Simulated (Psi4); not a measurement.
**CaBr (SMILES [Ca][Br]): USCS(N)-MP2/aug-pcseg-1**

Aim: the energy of CaBr. 

The calculation is run with Psi4 1.11.

6 further runs of the same task are left out: 3 that didn't finish, 3 set aside as unsound or not needed.

### Step 1. The molecule

CaBr: 2 atoms, total charge 0, spin state doublet. As SMILES, `[Ca][Br]`. All atoms were displaced at random from a relaxed shape.

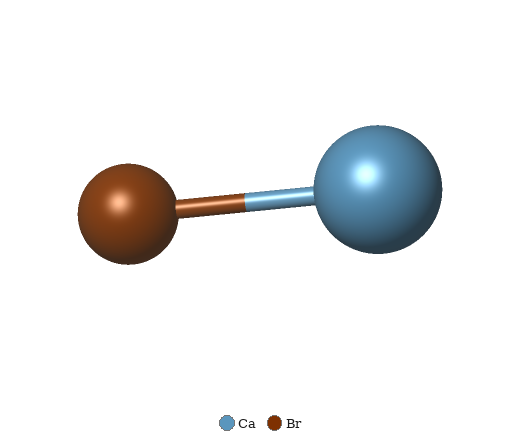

The structure, seen from a chosen angle (calcium blue, bromine brown).

### Step 2. The energy at USCS(N)-MP2/aug-pcseg-1

Input file input.inp:

```
memory 1600 MB

molecule {
  0 2
  Ca    -0.26170061     0.23274434    -0.09304256
  Br     0.05679005     0.21417778     4.94326276
  units au
  symmetry c1
}

set {
  basis     aug-pcseg-1
  reference uhf
  scf_type  pk
}

energy('scs(n)-mp2')
print_variables()
```

Run with:

```sh
$ psi4 -n 1 input.inp input.out
```

input.out:

```text
[...]
  Running in c1 symmetry.
[...]
  Nuclear repulsion =  138.712747533777844
[...]
  Multiplicity = 2
[...]
  Nalpha       = 28
  Nbeta        = 27
[...]
    Number of basis functions: 69
[...]
   @UHF iter   1: -3248.67192385090266   -2.03097e+00   8.56984e-03 DIIS/ADIIS
[...]
   @UHF iter  13: -3248.84338654335988   -2.27374e-12   5.36239e-09 DIIS
[...]
   @S^2 Observed:                7.504222652E-01
[...]
    Orbital Energies [Eh]
    ---------------------
    Alpha Occupied:
       1A   -489.869863     2A   -149.353618     3A    -65.043512
       4A    -58.445969     5A    -58.445780     6A    -58.445780
       7A    -16.818541     8A    -13.644175     9A    -13.644061
      10A    -13.644061    11A     -9.753991    12A     -7.392260
      13A     -7.390158    14A     -7.390158    15A     -3.136519
      16A     -3.135751    17A     -3.135751    18A     -3.134163
      19A     -3.134163    20A     -2.258518    21A     -1.366657
      22A     -1.365846    23A     -1.365846    24A     -0.930526
      25A     -0.410049    26A     -0.377163    27A     -0.377163
      28A     -0.224714
    Alpha Virtual:
[...]
  @UHF Final Energy: -3248.84338654335988
   => Energetics <=
    Nuclear Repulsion Energy =            138.7127475337778435
    One-Electron Energy =               -4788.1089102676260154
    Two-Electron Energy =                1400.5527761904884301
    Total Energy =                      -3248.8433865433598839
  UHF NO Occupations:
  HONO-2 :   26  A 1.9999563
  HONO-1 :   27  A 1.9999133
[...]
 Multipole Moments:
 ------------------------------------------------------------------------------------
     Multipole            Electronic (a.u.)      Nuclear  (a.u.)        Total (a.u.)
 ------------------------------------------------------------------------------------
 L = 1.  Multiply by 2.5417464519 to convert [e a0] to [Debye]
 Dipole X            :          0.0000005           -0.0000000            0.0000005
 Dipole Y            :          0.0000032           -0.0000000            0.0000032
 Dipole Z            :          5.9076130           -7.6271049           -1.7194919
 Magnitude           :                                                    1.7194919
[...]
	SCS-MP2 Total Energy (a.u.)        : -3249.10982030234300
	SOS-MP2 Total Energy (a.u.)        : -3249.10044779393638
	SCSN-MP2 Total Energy (a.u.)       : -3248.99727980336775
[...]
	SOS-PI-MP2 Total Energy (a.u.)     : -3249.12022173628839
[...]
	MP2 Total Energy (a.u.)            : -3249.12856531915713
[...]
```

Run time: 2.7 s. Hardware: 1 thread of Intel Xeon 6975P-C (Granite Rapids), shared host; peak memory 0.31 GiB.

### Step 3. What came out

Level: USCS(N)-MP2/aug-pcseg-1.

```
                                                  quantity           value
                                              total energy  -3248.99728 Eh
HOMO energy (Hartree–Fock orbitals) (highest over α and β)        -6.11 eV
 LUMO energy (Hartree–Fock orbitals) (lowest over α and β)        -0.25 eV
                                        correlation energy      -153.9 mEh
                         ⟨S²⟩ of the reference determinant           0.750
```
